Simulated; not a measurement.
# Molecular dynamics, with input and output: SiClF2 (charge −1) (part 1 of 4)

The run: molecular dynamics of SiClF2, charge −1. Method and program: UKS PBE0/def2-SVP.

It belongs to a series of runs on one base structure; here: dynamics from the start. Figures and captions count atoms from 1; the log counts them from 0 in places.

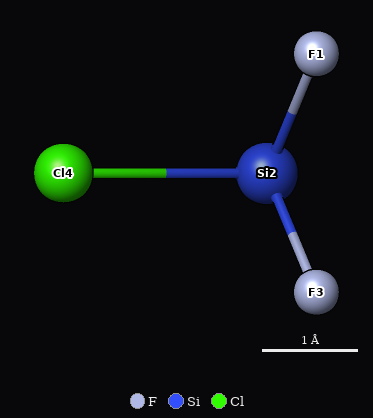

Figure 1. The input geometry (ball-and-stick view, seen at a tilt; atoms are numbered from 1 in the order of the input).

Input
```yaml
crystal:
  periodic: [false, false, false]
  atoms:
    - { symbol: F, position_ang: [1.253233, 0.17603, 0.841493] }
    - { symbol: Si, position_ang: [0.343857, -0.496573, -0.400374] }
    - { symbol: F, position_ang: [-0.896657, -1.089289, 0.564702] }
    - { symbol: Cl, position_ang: [-0.700423, 1.409832, -1.005821] }
total_charge: -1
magnetization:
  spin_polarized: true
basis:
  gaussian: { orbitals: def2-SVP }
hamiltonian:
  xc: pbe0
md:
  timestep: 2.0
  n_steps: 150
  ensemble: nvt_langevin
  temperature: 100.0
  initial_velocities: maxwell_boltzmann
  seed: 261530
  friction: 0.01
```

Launch command:
```bash
dft run input.yaml --threads 1 --pin off --max-ram 2048MiB --backend cpu --events-out ev --progress --plain --runs-dir out
```

Output
```
Engine: dft, x86_64-unknown-linux-gnu
Functional definition: PBE0
  parameter a = 0.25
  parameter kappa = 0.804
  parameter beta = 0.06672455060314922
  exchange = (1 - a)*pbe_x(kappa = kappa, mu = beta*pi^2/3) + a*exact_x
  correlation = pbe_c(beta = beta)
618 factors; integrals over basis functions are off by at most 3.3e-4 eV
mean field evaluation 1: about -25815.6204 eV, gradient 8.2e0 eV
mean field evaluation 2: about -25815.7556 eV, gradient 6.2e0 eV
mean field evaluation 4: about -25815.9547 eV, gradient 1.7e-1 eV
mean field evaluation 8: about -25815.9617 eV, gradient 5.2e-3 eV
mean field -25815.96174890 eV, -948.7190955849 hartree, gradient 2.9e-5 eV, S^2 0.000000; 0 other end points of the search recorded, 0 dependent functions left out
the calculation of the forces begins
reference -25815.96176818 eV, -948.7190962933 hartree; 25, 25 occupied and 39, 39 virtual orbitals, 618 factors
md step     0: t =     0.00 fs  T =    75.0 K  F+E_penalty+E_count = -25815.96174890 eV  E_kin = 0.038778 eV  (26 SCF iters)
these checks for a lower state are left out or cut short: starts, cluster_reference, orbital_swaps, neighbouring_geometries, increment
618 factors; integrals over basis functions are off by at most 3.2e-4 eV
mean field evaluation 16: about -25815.9613 eV, gradient 5.3e-4 eV
mean field -25815.96130954 eV, -948.7190794387 hartree, gradient 1.8e-5 eV, S^2 0.000000; 0 other end points of the search recorded, 0 dependent functions left out
the calculation of the forces begins
reference -25815.96132884 eV, -948.7190801478 hartree; 25, 25 occupied and 39, 39 virtual orbitals, 618 factors
md step     1: t =     2.00 fs  T =    75.6 K  F+E_penalty+E_count = -25815.96130954 eV  E_kin = 0.039104 eV  (25 SCF iters)
[... from here on the SCF iterations and repeated set-up lines of each step are left out, up to the last step ...]
md step     2: t =     4.00 fs  T =    84.3 K  F+E_penalty+E_count = -25815.95985567 eV  E_kin = 0.043604 eV  (27 SCF iters)
md step     3: t =     6.00 fs  T =   101.2 K  F+E_penalty+E_count = -25815.95718870 eV  E_kin = 0.052317 eV  (27 SCF iters)
md step     4: t =     8.00 fs  T =    96.2 K  F+E_penalty+E_count = -25815.95355129 eV  E_kin = 0.049714 eV  (25 SCF iters)
md step     5: t =    10.00 fs  T =    83.1 K  F+E_penalty+E_count = -25815.94991316 eV  E_kin = 0.042976 eV  (26 SCF iters)
md step     6: t =    12.00 fs  T =    72.9 K  F+E_penalty+E_count = -25815.94655174 eV  E_kin = 0.037701 eV  (25 SCF iters)
md step     7: t =    14.00 fs  T =    55.6 K  F+E_penalty+E_count = -25815.94383130 eV  E_kin = 0.028722 eV  (27 SCF iters)
md step     8: t =    16.00 fs  T =    31.5 K  F+E_penalty+E_count = -25815.94188181 eV  E_kin = 0.016270 eV  (26 SCF iters)
md step     9: t =    18.00 fs  T =    25.6 K  F+E_penalty+E_count = -25815.94014989 eV  E_kin = 0.013240 eV  (25 SCF iters)
md step    10: t =    20.00 fs  T =    32.5 K  F+E_penalty+E_count = -25815.93873463 eV  E_kin = 0.016807 eV  (24 SCF iters)
md step    11: t =    22.00 fs  T =    29.2 K  F+E_penalty+E_count = -25815.93779664 eV  E_kin = 0.015121 eV  (23 SCF iters)
md step    12: t =    24.00 fs  T =    37.5 K  F+E_penalty+E_count = -25815.93725481 eV  E_kin = 0.019368 eV  (26 SCF iters)
md step    13: t =    26.00 fs  T =    31.6 K  F+E_penalty+E_count = -25815.93678621 eV  E_kin = 0.016359 eV  (27 SCF iters)
md step    14: t =    28.00 fs  T =    31.9 K  F+E_penalty+E_count = -25815.93609743 eV  E_kin = 0.016490 eV  (27 SCF iters)
md step    15: t =    30.00 fs  T =    30.8 K  F+E_penalty+E_count = -25815.93529820 eV  E_kin = 0.015941 eV  (25 SCF iters)
md step    16: t =    32.00 fs  T =    21.4 K  F+E_penalty+E_count = -25815.93453825 eV  E_kin = 0.011073 eV  (27 SCF iters)
md step    17: t =    34.00 fs  T =    25.9 K  F+E_penalty+E_count = -25815.93390326 eV  E_kin = 0.013382 eV  (27 SCF iters)
md step    18: t =    36.00 fs  T =    31.6 K  F+E_penalty+E_count = -25815.93390289 eV  E_kin = 0.016364 eV  (25 SCF iters)
md step    19: t =    38.00 fs  T =    31.1 K  F+E_penalty+E_count = -25815.93469590 eV  E_kin = 0.016068 eV  (25 SCF iters)
md step    20: t =    40.00 fs  T =    39.0 K  F+E_penalty+E_count = -25815.93602272 eV  E_kin = 0.020189 eV  (28 SCF iters)
md step    21: t =    42.00 fs  T =    59.9 K  F+E_penalty+E_count = -25815.93815790 eV  E_kin = 0.030951 eV  (27 SCF iters)
md step    22: t =    44.00 fs  T =    80.9 K  F+E_penalty+E_count = -25815.94046204 eV  E_kin = 0.041840 eV  (28 SCF iters)
md step    23: t =    46.00 fs  T =    87.1 K  F+E_penalty+E_count = -25815.94171935 eV  E_kin = 0.045015 eV  (28 SCF iters)
md step    24: t =    48.00 fs  T =    97.8 K  F+E_penalty+E_count = -25815.94166613 eV  E_kin = 0.050585 eV  (27 SCF iters)
md step    25: t =    50.00 fs  T =    82.7 K  F+E_penalty+E_count = -25815.94030987 eV  E_kin = 0.042768 eV  (27 SCF iters)
md step    26: t =    52.00 fs  T =    78.7 K  F+E_penalty+E_count = -25815.93905576 eV  E_kin = 0.040685 eV  (28 SCF iters)
md step    27: t =    54.00 fs  T =    73.1 K  F+E_penalty+E_count = -25815.93871927 eV  E_kin = 0.037814 eV  (28 SCF iters)
md step    28: t =    56.00 fs  T =    79.3 K  F+E_penalty+E_count = -25815.93918925 eV  E_kin = 0.040993 eV  (27 SCF iters)
md step    29: t =    58.00 fs  T =   106.7 K  F+E_penalty+E_count = -25815.93995974 eV  E_kin = 0.055155 eV  (28 SCF iters)
md step    30: t =    60.00 fs  T =   131.3 K  F+E_penalty+E_count = -25815.94056366 eV  E_kin = 0.067894 eV  (27 SCF iters)
md step    31: t =    62.00 fs  T =   129.6 K  F+E_penalty+E_count = -25815.94077400 eV  E_kin = 0.067015 eV  (28 SCF iters)
md step    32: t =    64.00 fs  T =   118.1 K  F+E_penalty+E_count = -25815.94043131 eV  E_kin = 0.061080 eV  (26 SCF iters)
md step    33: t =    66.00 fs  T =   134.0 K  F+E_penalty+E_count = -25815.93992284 eV  E_kin = 0.069302 eV  (25 SCF iters)
md step    34: t =    68.00 fs  T =   116.5 K  F+E_penalty+E_count = -25815.93927790 eV  E_kin = 0.060238 eV  (27 SCF iters)
md step    35: t =    70.00 fs  T =   114.8 K  F+E_penalty+E_count = -25815.93848677 eV  E_kin = 0.059348 eV  (28 SCF iters)
md step    36: t =    72.00 fs  T =   103.6 K  F+E_penalty+E_count = -25815.93811603 eV  E_kin = 0.053589 eV  (28 SCF iters)
md step    37: t =    74.00 fs  T =   129.7 K  F+E_penalty+E_count = -25815.93917047 eV  E_kin = 0.067050 eV  (28 SCF iters)
md step    38: t =    76.00 fs  T =   114.3 K  F+E_penalty+E_count = -25815.94186028 eV  E_kin = 0.059118 eV  (28 SCF iters)
md step    39: t =    78.00 fs  T =   139.2 K  F+E_penalty+E_count = -25815.94546580 eV  E_kin = 0.071972 eV  (27 SCF iters)
md step    40: t =    80.00 fs  T =   121.1 K  F+E_penalty+E_count = -25815.94782593 eV  E_kin = 0.062608 eV  (34 SCF iters)
md step    41: t =    82.00 fs  T =   109.0 K  F+E_penalty+E_count = -25815.94843404 eV  E_kin = 0.056359 eV  (30 SCF iters)
md step    42: t =    84.00 fs  T =   127.7 K  F+E_penalty+E_count = -25815.94745528 eV  E_kin = 0.066007 eV  (27 SCF iters)
md step    43: t =    86.00 fs  T =   138.1 K  F+E_penalty+E_count = -25815.94529594 eV  E_kin = 0.071389 eV  (27 SCF iters)
md step    44: t =    88.00 fs  T =   141.5 K  F+E_penalty+E_count = -25815.94178221 eV  E_kin = 0.073166 eV  (26 SCF iters)
md step    45: t =    90.00 fs  T =   129.3 K  F+E_penalty+E_count = -25815.93677384 eV  E_kin = 0.066845 eV  (26 SCF iters)
md step    46: t =    92.00 fs  T =   111.3 K  F+E_penalty+E_count = -25815.93111545 eV  E_kin = 0.057535 eV  (28 SCF iters)
md step    47: t =    94.00 fs  T =   115.7 K  F+E_penalty+E_count = -25815.92576643 eV  E_kin = 0.059817 eV  (26 SCF iters)
md step    48: t =    96.00 fs  T =   101.1 K  F+E_penalty+E_count = -25815.92081867 eV  E_kin = 0.052264 eV  (28 SCF iters)
md step    49: t =    98.00 fs  T =   109.1 K  F+E_penalty+E_count = -25815.91738209 eV  E_kin = 0.056422 eV  (27 SCF iters)
md step    50: t =   100.00 fs  T =   115.1 K  F+E_penalty+E_count = -25815.91606397 eV  E_kin = 0.059506 eV  (27 SCF iters)
md step    51: t =   102.00 fs  T =   118.8 K  F+E_penalty+E_count = -25815.91489831 eV  E_kin = 0.061436 eV  (31 SCF iters)
md step    52: t =   104.00 fs  T =   108.7 K  F+E_penalty+E_count = -25815.91242276 eV  E_kin = 0.056181 eV  (33 SCF iters)
md step    53: t =   106.00 fs  T =   110.1 K  F+E_penalty+E_count = -25815.90897069 eV  E_kin = 0.056935 eV  (32 SCF iters)
md step    54: t =   108.00 fs  T =   109.9 K  F+E_penalty+E_count = -25815.90441968 eV  E_kin = 0.056818 eV  (32 SCF iters)
md step    55: t =   110.00 fs  T =    93.7 K  F+E_penalty+E_count = -25815.89874317 eV  E_kin = 0.048469 eV  (28 SCF iters)
md step    56: t =   112.00 fs  T =    83.7 K  F+E_penalty+E_count = -25815.89445337 eV  E_kin = 0.043261 eV  (27 SCF iters)
md step    57: t =   114.00 fs  T =    73.3 K  F+E_penalty+E_count = -25815.89353373 eV  E_kin = 0.037885 eV  (27 SCF iters)
md step    58: t =   116.00 fs  T =    89.5 K  F+E_penalty+E_count = -25815.89609998 eV  E_kin = 0.046256 eV  (27 SCF iters)
md step    59: t =   118.00 fs  T =    86.5 K  F+E_penalty+E_count = -25815.90059635 eV  E_kin = 0.044724 eV  (26 SCF iters)
md step    60: t =   120.00 fs  T =    95.6 K  F+E_penalty+E_count = -25815.90621891 eV  E_kin = 0.049425 eV  (26 SCF iters)
md step    61: t =   122.00 fs  T =   100.2 K  F+E_penalty+E_count = -25815.91269579 eV  E_kin = 0.051804 eV  (32 SCF iters)
md step    62: t =   124.00 fs  T =    94.0 K  F+E_penalty+E_count = -25815.91850456 eV  E_kin = 0.048578 eV  (33 SCF iters)
md step    63: t =   126.00 fs  T =   104.6 K  F+E_penalty+E_count = -25815.92275027 eV  E_kin = 0.054097 eV  (28 SCF iters)
md step    64: t =   128.00 fs  T =   103.6 K  F+E_penalty+E_count = -25815.92471370 eV  E_kin = 0.053586 eV  (34 SCF iters)
md step    65: t =   130.00 fs  T =   111.7 K  F+E_penalty+E_count = -25815.92455727 eV  E_kin = 0.057736 eV  (33 SCF iters)
md step    66: t =   132.00 fs  T =   125.5 K  F+E_penalty+E_count = -25815.92349556 eV  E_kin = 0.064892 eV  (32 SCF iters)
md step    67: t =   134.00 fs  T =   132.3 K  F+E_penalty+E_count = -25815.92278940 eV  E_kin = 0.068425 eV  (27 SCF iters)
md step    68: t =   136.00 fs  T =   124.6 K  F+E_penalty+E_count = -25815.92252274 eV  E_kin = 0.064420 eV  (27 SCF iters)
md step    69: t =   138.00 fs  T =   137.6 K  F+E_penalty+E_count = -25815.92248001 eV  E_kin = 0.071168 eV  (28 SCF iters)
md step    70: t =   140.00 fs  T =   137.1 K  F+E_penalty+E_count = -25815.92254801 eV  E_kin = 0.070877 eV  (27 SCF iters)
md step    71: t =   142.00 fs  T =   143.5 K  F+E_penalty+E_count = -25815.92197821 eV  E_kin = 0.074175 eV  (28 SCF iters)
md step    72: t =   144.00 fs  T =   150.3 K  F+E_penalty+E_count = -25815.92106368 eV  E_kin = 0.077700 eV  (28 SCF iters)
md step    73: t =   146.00 fs  T =   154.7 K  F+E_penalty+E_count = -25815.91989238 eV  E_kin = 0.079998 eV  (26 SCF iters)
md step    74: t =   148.00 fs  T =   119.4 K  F+E_penalty+E_count = -25815.91919093 eV  E_kin = 0.061714 eV  (26 SCF iters)
md step    75: t =   150.00 fs  T =   110.3 K  F+E_penalty+E_count = -25815.92004031 eV  E_kin = 0.057011 eV  (27 SCF iters)
md step    76: t =   152.00 fs  T =   140.8 K  F+E_penalty+E_count = -25815.92125006 eV  E_kin = 0.072797 eV  (27 SCF iters)
md step    77: t =   154.00 fs  T =   139.0 K  F+E_penalty+E_count = -25815.92174270 eV  E_kin = 0.071872 eV  (32 SCF iters)
md step    78: t =   156.00 fs  T =   136.7 K  F+E_penalty+E_count = -25815.92217290 eV  E_kin = 0.070681 eV  (32 SCF iters)
md step    79: t =   158.00 fs  T =   126.3 K  F+E_penalty+E_count = -25815.92337942 eV  E_kin = 0.065319 eV  (32 SCF iters)
md step    80: t =   160.00 fs  T =   109.3 K  F+E_penalty+E_count = -25815.92478455 eV  E_kin = 0.056493 eV  (28 SCF iters)
md step    81: t =   162.00 fs  T =   124.4 K  F+E_penalty+E_count = -25815.92753943 eV  E_kin = 0.064332 eV  (27 SCF iters)
md step    82: t =   164.00 fs  T =   144.6 K  F+E_penalty+E_count = -25815.93203575 eV  E_kin = 0.074752 eV  (34 SCF iters)
md step    83: t =   166.00 fs  T =   152.0 K  F+E_penalty+E_count = -25815.93704166 eV  E_kin = 0.078611 eV  (27 SCF iters)
md step    84: t =   168.00 fs  T =   182.1 K  F+E_penalty+E_count = -25815.94074230 eV  E_kin = 0.094161 eV  (33 SCF iters)
md step    85: t =   170.00 fs  T =   157.7 K  F+E_penalty+E_count = -25815.94200526 eV  E_kin = 0.081513 eV  (32 SCF iters)
md step    86: t =   172.00 fs  T =   135.3 K  F+E_penalty+E_count = -25815.94161159 eV  E_kin = 0.069951 eV  (32 SCF iters)
md step    87: t =   174.00 fs  T =   134.9 K  F+E_penalty+E_count = -25815.94007007 eV  E_kin = 0.069773 eV  (32 SCF iters)
md step    88: t =   176.00 fs  T =   133.8 K  F+E_penalty+E_count = -25815.93697205 eV  E_kin = 0.069157 eV  (31 SCF iters)
md step    89: t =   178.00 fs  T =   122.7 K  F+E_penalty+E_count = -25815.93177337 eV  E_kin = 0.063460 eV  (31 SCF iters)
md step    90: t =   180.00 fs  T =   117.0 K  F+E_penalty+E_count = -25815.92457669 eV  E_kin = 0.060488 eV  (32 SCF iters)
md step    91: t =   182.00 fs  T =   101.0 K  F+E_penalty+E_count = -25815.91646667 eV  E_kin = 0.052236 eV  (31 SCF iters)
md step    92: t =   184.00 fs  T =    84.9 K  F+E_penalty+E_count = -25815.90872450 eV  E_kin = 0.043893 eV  (28 SCF iters)
md step    93: t =   186.00 fs  T =    74.1 K  F+E_penalty+E_count = -25815.90186339 eV  E_kin = 0.038320 eV  (28 SCF iters)
md step    94: t =   188.00 fs  T =    56.6 K  F+E_penalty+E_count = -25815.89626041 eV  E_kin = 0.029285 eV  (25 SCF iters)
md step    95: t =   190.00 fs  T =    56.1 K  F+E_penalty+E_count = -25815.89299583 eV  E_kin = 0.028995 eV  (26 SCF iters)
md step    96: t =   192.00 fs  T =    48.7 K  F+E_penalty+E_count = -25815.89285473 eV  E_kin = 0.025179 eV  (26 SCF iters)
md step    97: t =   194.00 fs  T =    49.3 K  F+E_penalty+E_count = -25815.89553899 eV  E_kin = 0.025491 eV  (26 SCF iters)
md step    98: t =   196.00 fs  T =    82.8 K  F+E_penalty+E_count = -25815.90106450 eV  E_kin = 0.042827 eV  (28 SCF iters)
md step    99: t =   198.00 fs  T =    80.4 K  F+E_penalty+E_count = -25815.90864686 eV  E_kin = 0.041570 eV  (27 SCF iters)
md step   100: t =   200.00 fs  T =    98.4 K  F+E_penalty+E_count = -25815.91689492 eV  E_kin = 0.050873 eV  (26 SCF iters)
md step   101: t =   202.00 fs  T =   126.9 K  F+E_penalty+E_count = -25815.92496424 eV  E_kin = 0.065605 eV  (32 SCF iters)
md step   102: t =   204.00 fs  T =   131.7 K  F+E_penalty+E_count = -25815.93205182 eV  E_kin = 0.068096 eV  (29 SCF iters)
md step   103: t =   206.00 fs  T =   116.5 K  F+E_penalty+E_count = -25815.93780929 eV  E_kin = 0.060219 eV  (32 SCF iters)
md step   104: t =   208.00 fs  T =   125.1 K  F+E_penalty+E_count = -25815.94174437 eV  E_kin = 0.064686 eV  (32 SCF iters)
md step   105: t =   210.00 fs  T =   115.2 K  F+E_penalty+E_count = -25815.94360469 eV  E_kin = 0.059583 eV  (32 SCF iters)
md step   106: t =   212.00 fs  T =   107.6 K  F+E_penalty+E_count = -25815.94369906 eV  E_kin = 0.055610 eV  (32 SCF iters)
md step   107: t =   214.00 fs  T =   100.2 K  F+E_penalty+E_count = -25815.94190769 eV  E_kin = 0.051827 eV  (32 SCF iters)
md step   108: t =   216.00 fs  T =    94.6 K  F+E_penalty+E_count = -25815.93871727 eV  E_kin = 0.048909 eV  (31 SCF iters)
md step   109: t =   218.00 fs  T =    91.1 K  F+E_penalty+E_count = -25815.93499255 eV  E_kin = 0.047081 eV  (33 SCF iters)
md step   110: t =   220.00 fs  T =    77.9 K  F+E_penalty+E_count = -25815.93125988 eV  E_kin = 0.040284 eV  (27 SCF iters)
md step   111: t =   222.00 fs  T =    70.5 K  F+E_penalty+E_count = -25815.92832606 eV  E_kin = 0.036434 eV  (28 SCF iters)
md step   112: t =   224.00 fs  T =    73.1 K  F+E_penalty+E_count = -25815.92591878 eV  E_kin = 0.037783 eV  (27 SCF iters)
md step   113: t =   226.00 fs  T =    64.7 K  F+E_penalty+E_count = -25815.92396287 eV  E_kin = 0.033464 eV  (27 SCF iters)
md step   114: t =   228.00 fs  T =    58.7 K  F+E_penalty+E_count = -25815.92331540 eV  E_kin = 0.030369 eV  (27 SCF iters)
md step   115: t =   230.00 fs  T =    60.4 K  F+E_penalty+E_count = -25815.92378361 eV  E_kin = 0.031239 eV  (27 SCF iters)
md step   116: t =   232.00 fs  T =    73.4 K  F+E_penalty+E_count = -25815.92513200 eV  E_kin = 0.037930 eV  (27 SCF iters)
md step   117: t =   234.00 fs  T =    74.0 K  F+E_penalty+E_count = -25815.92722228 eV  E_kin = 0.038247 eV  (28 SCF iters)
md step   118: t =   236.00 fs  T =    85.0 K  F+E_penalty+E_count = -25815.93049753 eV  E_kin = 0.043963 eV  (27 SCF iters)
md step   119: t =   238.00 fs  T =    99.4 K  F+E_penalty+E_count = -25815.93506851 eV  E_kin = 0.051413 eV  (27 SCF iters)
md step   120: t =   240.00 fs  T =   101.0 K  F+E_penalty+E_count = -25815.93990585 eV  E_kin = 0.052241 eV  (26 SCF iters)
md step   121: t =   242.00 fs  T =    99.9 K  F+E_penalty+E_count = -25815.94398255 eV  E_kin = 0.051632 eV  (27 SCF iters)
md step   122: t =   244.00 fs  T =    93.6 K  F+E_penalty+E_count = -25815.94794210 eV  E_kin = 0.048418 eV  (27 SCF iters)
md step   123: t =   246.00 fs  T =   110.5 K  F+E_penalty+E_count = -25815.95183148 eV  E_kin = 0.057117 eV  (27 SCF iters)
md step   124: t =   248.00 fs  T =   100.0 K  F+E_penalty+E_count = -25815.95422545 eV  E_kin = 0.051684 eV  (27 SCF iters)
md step   125: t =   250.00 fs  T =   101.9 K  F+E_penalty+E_count = -25815.95476391 eV  E_kin = 0.052697 eV  (26 SCF iters)
md step   126: t =   252.00 fs  T =   102.6 K  F+E_penalty+E_count = -25815.95325544 eV  E_kin = 0.053050 eV  (27 SCF iters)
md step   127: t =   254.00 fs  T =    97.5 K  F+E_penalty+E_count = -25815.94974397 eV  E_kin = 0.050406 eV  (25 SCF iters)
md step   128: t =   256.00 fs  T =   100.2 K  F+E_penalty+E_count = -25815.94438939 eV  E_kin = 0.051822 eV  (26 SCF iters)
md step   129: t =   258.00 fs  T =    86.7 K  F+E_penalty+E_count = -25815.93841284 eV  E_kin = 0.044843 eV  (26 SCF iters)
md step   130: t =   260.00 fs  T =    61.5 K  F+E_penalty+E_count = -25815.93412974 eV  E_kin = 0.031810 eV  (25 SCF iters)
md step   131: t =   262.00 fs  T =    52.0 K  F+E_penalty+E_count = -25815.93218464 eV  E_kin = 0.026907 eV  (25 SCF iters)
md step   132: t =   264.00 fs  T =    51.8 K  F+E_penalty+E_count = -25815.93176175 eV  E_kin = 0.026797 eV  (25 SCF iters)
md step   133: t =   266.00 fs  T =    59.2 K  F+E_penalty+E_count = -25815.93250702 eV  E_kin = 0.030615 eV  (25 SCF iters)
md step   134: t =   268.00 fs  T =    61.1 K  F+E_penalty+E_count = -25815.93405755 eV  E_kin = 0.031594 eV  (26 SCF iters)
md step   135: t =   270.00 fs  T =    63.5 K  F+E_penalty+E_count = -25815.93627978 eV  E_kin = 0.032845 eV  (26 SCF iters)
md step   136: t =   272.00 fs  T =    73.8 K  F+E_penalty+E_count = -25815.93869677 eV  E_kin = 0.038156 eV  (28 SCF iters)
md step   137: t =   274.00 fs  T =    69.1 K  F+E_penalty+E_count = -25815.94113783 eV  E_kin = 0.035742 eV  (26 SCF iters)
md step   138: t =   276.00 fs  T =    59.7 K  F+E_penalty+E_count = -25815.94369504 eV  E_kin = 0.030850 eV  (28 SCF iters)
md step   139: t =   278.00 fs  T =    68.9 K  F+E_penalty+E_count = -25815.94640963 eV  E_kin = 0.035640 eV  (25 SCF iters)
md step   140: t =   280.00 fs  T =    60.4 K  F+E_penalty+E_count = -25815.94975115 eV  E_kin = 0.031231 eV  (25 SCF iters)
md step   141: t =   282.00 fs  T =    64.6 K  F+E_penalty+E_count = -25815.95367517 eV  E_kin = 0.033388 eV  (28 SCF iters)
md step   142: t =   284.00 fs  T =    72.1 K  F+E_penalty+E_count = -25815.95697357 eV  E_kin = 0.037254 eV  (26 SCF iters)
md step   143: t =   286.00 fs  T =    70.6 K  F+E_penalty+E_count = -25815.95855720 eV  E_kin = 0.036484 eV  (27 SCF iters)
md step   144: t =   288.00 fs  T =    53.1 K  F+E_penalty+E_count = -25815.95855968 eV  E_kin = 0.027462 eV  (28 SCF iters)
md step   145: t =   290.00 fs  T =    41.4 K  F+E_penalty+E_count = -25815.95786595 eV  E_kin = 0.021403 eV  (28 SCF iters)
md step   146: t =   292.00 fs  T =    37.8 K  F+E_penalty+E_count = -25815.95651456 eV  E_kin = 0.019531 eV  (27 SCF iters)
md step   147: t =   294.00 fs  T =    31.5 K  F+E_penalty+E_count = -25815.95471183 eV  E_kin = 0.016300 eV  (26 SCF iters)
md step   148: t =   296.00 fs  T =    16.5 K  F+E_penalty+E_count = -25815.95343074 eV  E_kin = 0.008511 eV  (27 SCF iters)
```

Cost: the PBE0/def2-SVP dynamics run behind this (4 atoms in its input) took 15 min of wall time on one thread (processor not recorded). The program was a development build.
